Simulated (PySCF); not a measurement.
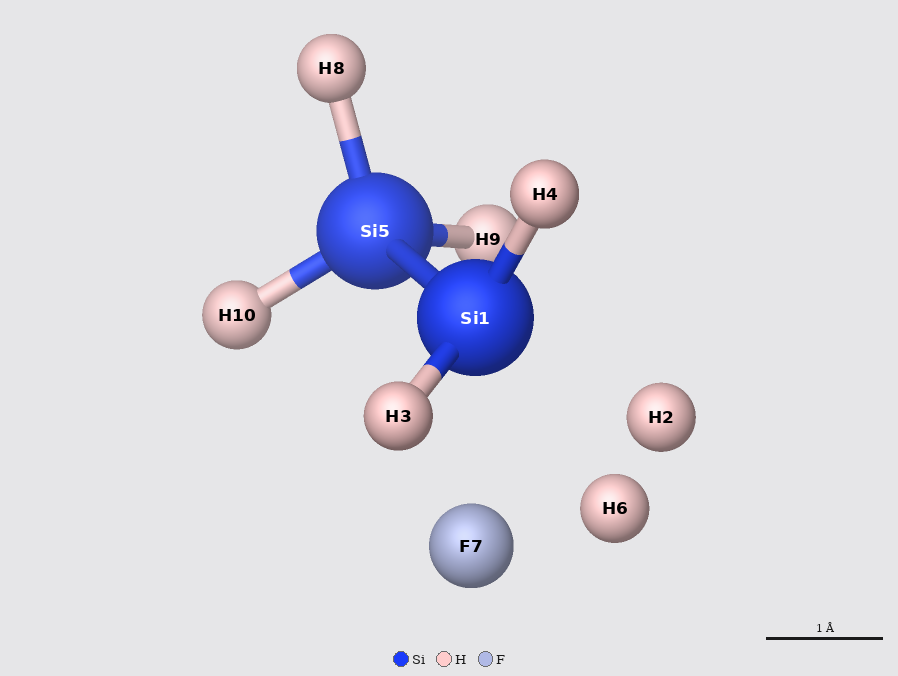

(Drawn from a calculation with PySCF.)

Numbered structure. Geometry: start.

Q: Describe the coordination of atom 5.

A: Si5 has 4 neighbours (Si1 at 2.30, H8 at 1.47, H9 at 1.47, H10 at 1.46 Å); the arrangement is tetrahedral.

Time and hardware: the PBE0-D4/def2-SVP run behind this (10 atoms in its input) took 3 min of wall time on 4 threads of Intel Xeon at 2.5 GHz. The host was shared, so the time is rough.
